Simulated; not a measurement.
```csv
atom,x (Å),y (Å),z (Å)
Zn,-0.8838,0.7402,0.5421
C,-1.0365,1.6767,-1.1857
C,-0.3508,0.9746,-2.3561
C,-1.0805,-0.3760,2.1531
C,0.0073,-1.4206,2.3895
H,2.2493,1.7727,-0.3044
S,2.0400,1.0514,0.8114
Zn,1.8691,-0.8285,-0.2818
S,1.6955,-2.6771,-1.3865
H,-0.6281,2.6869,-1.0688
H,-2.0987,1.8105,-1.4177
H,0.7294,0.8604,-2.1936
H,-0.7562,-0.0276,-2.5274
H,-0.4543,1.5230,-3.2993
H,-1.1411,0.2925,3.0196
H,-2.0563,-0.8710,2.0938
H,0.9889,-0.9575,2.5428
H,-0.1806,-2.0306,3.2805
H,0.0946,-2.1238,1.5522
H,0.9931,-2.0763,-2.3640
```

The reactant side of a reaction path; geometry: PBE0-D4/def2-TZVP.

Method: RKS PBE0-D4/def2-TZVPP.

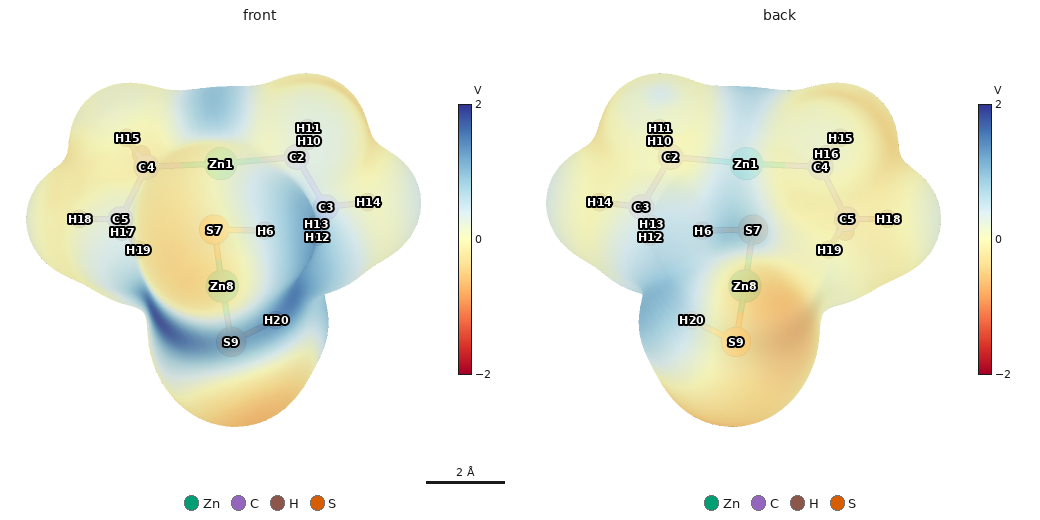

C₄H₁₀Zn···H₂S₂Zn. The electrostatic potential painted on the density surface at 0.001 e/bohr³, seen from the front and from behind; the colour scale runs from red (negative) to blue (positive).

Which sites attract a positive test charge, and which a negative one?

Answer. A positive charge is drawn to the negative regions and a negative charge to the positive ones. The most negative region (about −0.6 V) lies over S9, the most positive (about +1.7 V) over Zn8.

Timing: the PBE0-D4/def2-TZVPP run behind this (20 atoms in its input) took 3.2 s of wall time on one NVIDIA H100 GPU, with 4 threads of AMD EPYC 7R13. The command was `dft run in.yaml --threads 4 --pin off --events-out ev --progress --plain --max-ram 66560MiB --backend cuda --devices 0, --max-vram 37GiB`. The host and GPU were shared with other jobs. The program was a development build.
